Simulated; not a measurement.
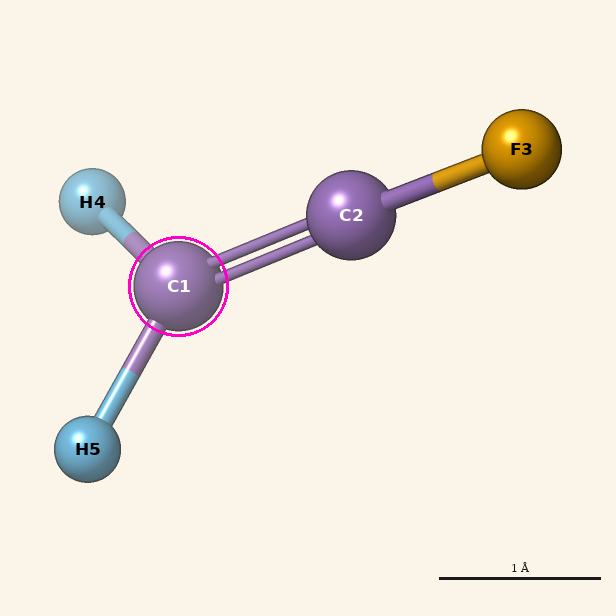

Figure made from data computed with an electronic-structure code.

Orthographic view. Atoms fade into the background with distance from the viewer. The species has charge +1 and is a spin singlet. Geometry: atoms displaced at random (about 0.015 Å) from a stationary point of GFN2-xTB.

### Name the neighbours of the circled atom.

The circled atom is C1; it is bonded to C2, H4, H5.

### Which atom is farthest from the viewer?

H4, 1.1 Å behind the mean position.

### Which atom is nearest the viewer?

F3, 1.0 Å in front of the mean position.

The CCSD(T)/def2-TZVPP run behind this (5 atoms in its input) took 14 s (wall time) on 4 threads (processor not recorded). The program was a development build.
